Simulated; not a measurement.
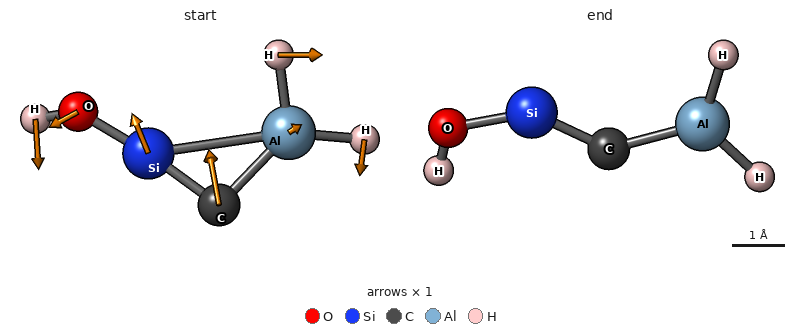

The structure of CH₃AlOSi before (left) and after (right) a relaxation, at one scale. The orange arrows give the displacements, at their true length.

A ball-and-stick model, seen face on.

The run prepares the start of a later molecular dynamics calculation, from a guessed geometry.

Method: RKS PBE0-D4/cc-pVDZ. (no spin polarisation; force threshold 0.02 eV/Å; at most 40 steps)

Q: What changed between the two?

A: Over 17 accepted moves (20 points after the start) the energy falls by 49.5 kJ/mol. The largest force component goes from 2.3 to 0.0095 eV/Å. The line search rejected the trial steps at points 2, 7, 15 of the run, counted from 0. The atom that moves furthest after the best rigid fit is the C atom (1.23 Å). Largest moves by element: C 1.23 Å, H 1.01 Å, Si 0.86 Å, O 0.66 Å, Al 0.32 Å. Near-neighbour distances that change, for instance: Al–Si 2.755 → 3.326 Å, O–Si 1.598 → 1.669 Å, Al–C 1.961 → 1.916 Å, C–Si 1.727 → 1.681 Å. Among the angles between lasting bonds that change: Si–C–Al 96.5° → 135.1°, O–Si–C 173.5° → 139.8°, Si–O–H 136.4° → 114.4°. Among other motions, groups turn about Al–C by about 30°.

Cost: the PBE0-D4/cc-pVDZ relaxation behind this (7 atoms in its input) took 70 s on one thread of Intel Xeon Platinum 8259CL (Skylake/Cascade Lake), with a peak memory of 0.15 GiB. Command: `dft run input.yaml --threads 1 --pin off --max-ram 2048MiB --backend cpu --events-out ev --progress --plain --runs-dir out`. The host was shared, so the time is rough. The program was a development build.
